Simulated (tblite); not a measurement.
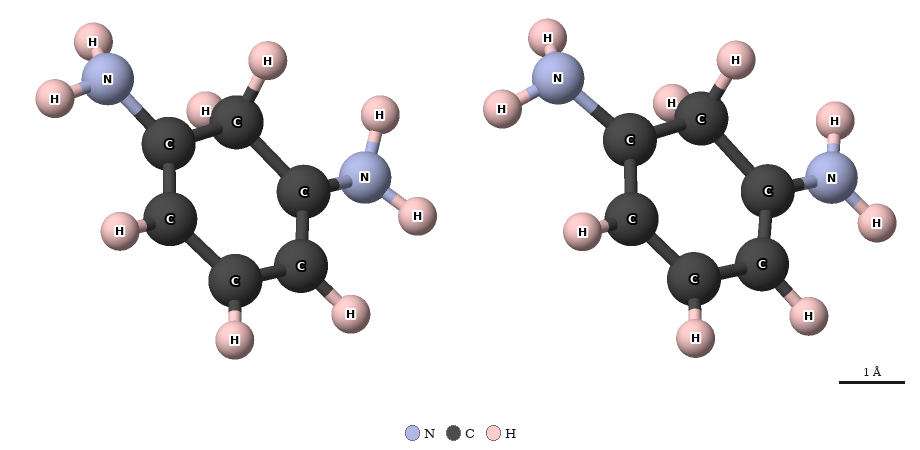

Two geometries of C$_{6}$H$_{9}$N$_{2}$ (multiplicity 2), drawn at one scale. One is the start of a relaxation, the other its converged end. Style: ball-and-stick. Shown at a tilt.

These are results of GFN2-xTB geometry optimisation, gas phase (tblite), not measurements. 

**Which one is relaxed?**

The left one is the relaxed one. After 72 geometry steps the energy has fallen by 41.6 kJ/mol. The largest move after the best rigid fit is that of an H atom, 0.35 Å. By element the largest moves are H 0.35 Å, N 0.16 Å, C 0.12 Å. Some distances before and after: C–N 1.485 → 1.392 Å, C–C 1.430 → 1.363 Å, C–C 1.450 → 1.401 Å, C–C 1.356 → 1.401 Å. Bond angles that change, for instance: H–N–H 119.2° → 113.1°, N–C–C 121.2° → 115.2°, C–N–H 120.4° → 114.5°.

Run time: the GFN2-xTB geometry optimisation behind this (17 atoms in its input) took 0.43 s of wall time on one thread of Arm Neoverse V1, with a peak memory of 0.18 GiB. The host was shared, so the time is rough.
